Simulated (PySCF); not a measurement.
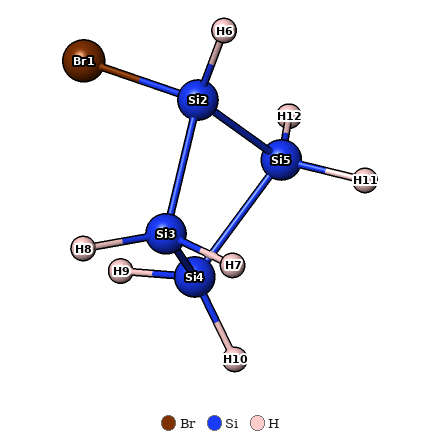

Si₄H₇Br, SMILES Br[SiH]1[SiH2][SiH2][SiH2]1. Vertical core-electron binding energies by ΔSCF (SCAN, pcX-1 on the ionised atom, pcseg-1 elsewhere, spin-free X2C; PySCF, at a PBE0-D3(BJ)/def2-SVP geometry (no frequency check)), gas phase, against the vacuum level. One atom of each kind was ionised; within a panel, areas follow the number of like atoms and 2j + 1 (2p levels are split by first-order spin-orbit coupling, an approximation), each panel is scaled alone, Gaussians of 0.8 eV full width. Only the regions named are shown. Lines closer than the width merge in the curve. The order of lines from different atoms under 0.3 eV apart is within the error of the method.

Question: Predict the Si 2p and Si 1s photoelectron lines.

Answer:
| level | atoms | binding energy (eV) |
| --- | --- | --- |
| Si 2p1/2 | Si2 | 107.7 |
| Si 2p3/2 | Si2 | 107.0 |
| Si 2p1/2 | Si4 | 107.0 |
| Si 2p1/2 | Si3, Si5 | 106.9 |
| Si 2p3/2 | Si4 | 106.3 |
| Si 2p3/2 | Si3, Si5 | 106.3 |
| Si 1s | Si2 | 1846.7 |
| Si 1s | Si3, Si5 | 1845.9 |
| Si 1s | Si4 | 1845.9 |

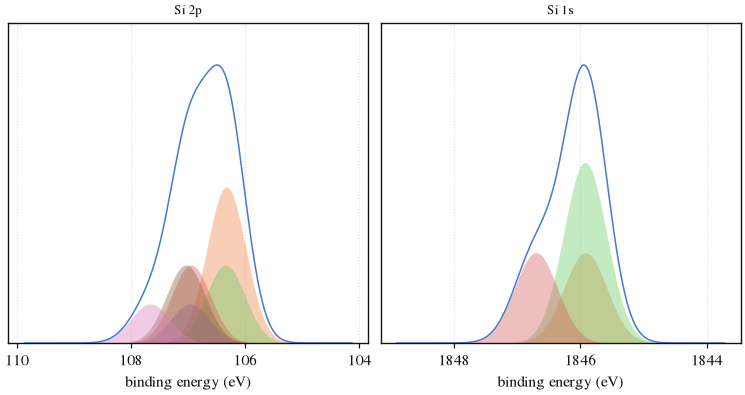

Caveats: one conformer of a flexible molecule.

The PySCF run behind this (12 atoms in its input) took 59 s (wall time) on one thread of Arm Neoverse N1, with a peak memory of 0.49 GiB. The host was shared with other jobs, which can slow a run.
